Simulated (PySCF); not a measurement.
**H₂Hg (Hg(H)2): density, localisation and related maps**

The calculation's input:

```
mol = gto.M(atom='''
Hg    -0.00000     0.00000     0.48266
H      1.65622    -0.00000     0.48307
H     -1.65622     0.00000     0.48307''',
    basis={'Hg': 'def2-SVP', 'H': 'def2-SVP'},
    ecp={'Hg': 'def2-SVP'},
    charge=0, spin=0)
mf = dft.RKS(mol, xc='PBE0')
mf.grids.atom_grid = (75, 302)  # f atoms: at least (60, 302), unpruned
mf = mf.density_fit()  # Hg def2-universal-JKFIT, H def2-universal-JKFIT
mf.conv_tol = 1e-09; mf.max_cycle = 55
mf.kernel(dm0)
```

Launched as:

```sh
OMP_NUM_THREADS=2 python run.py
```

Core potentials replace the inner electrons of Hg.

Method: RKS PBE0, Hg def2-SVP with ECP60, H def2-SVP; non-relativistic Hamiltonian with scalar-relativistic core potentials where named; density fitting (PySCF 2.14.0).

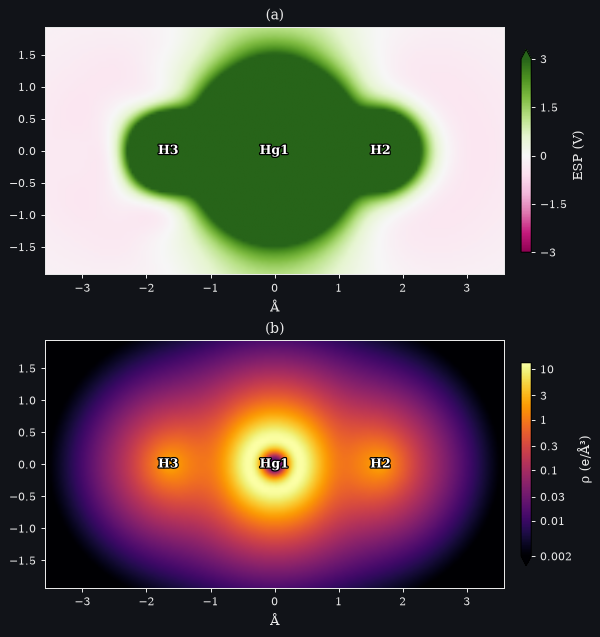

Figure 1. (a) molecular electrostatic potential; (b) electron density on a plane that holds the molecular axis.

Question: Describe what can be read from this map.

Answer: The plane passes through Hg and H nuclei.
Hg–H (1.66 Å): ρ is about 1.9 e/Å³ halfway.
In this plane, outside the dense part of the molecule, the potential is most negative (−0.4 V) near H2 and H3.

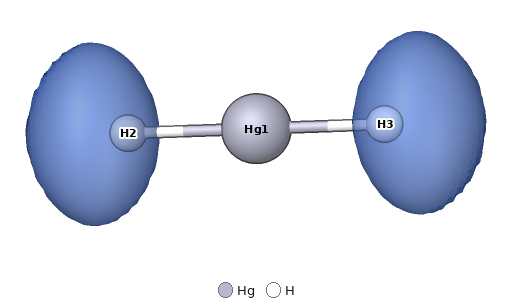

Figure 2. Isosurface of the electron localisation function at 0.9 (blue), seen from one side. Core shells and regions of very low density are left out.

Question: What do the ELF domains correspond to?

Answer: The ELF exceeds this value in two regions around hydrogen nuclei. Along the contacts the grid gives the following. Hg–H (1.66 Å): the ELF climbs to about 1 towards the hydrogen.

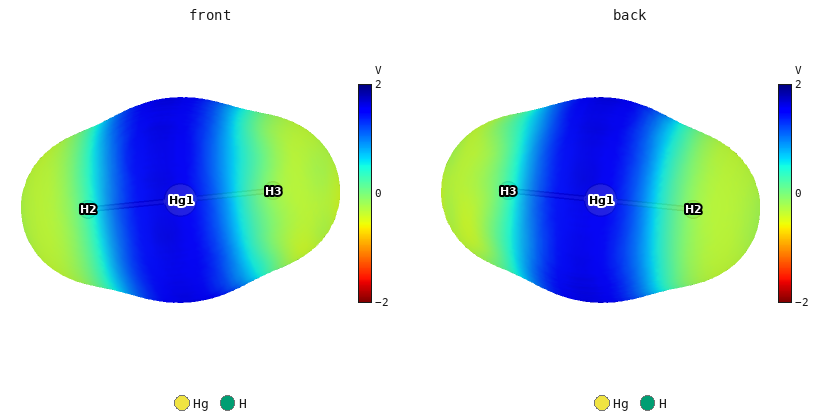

Figure 3. The electrostatic potential painted on the density surface at 0.004 e/bohr³, seen from the front and from behind; red is negative and blue positive.

Question: Describe the electrostatic potential map.

Answer: The most negative region (about −0.4 V) lies over H3, the most positive (about +1.6 V) over Hg1.

Cost: the PySCF run behind this (3 atoms in its input) took 1.3 s of wall time on 2 threads of Arm Neoverse V1. The host was shared with other jobs.
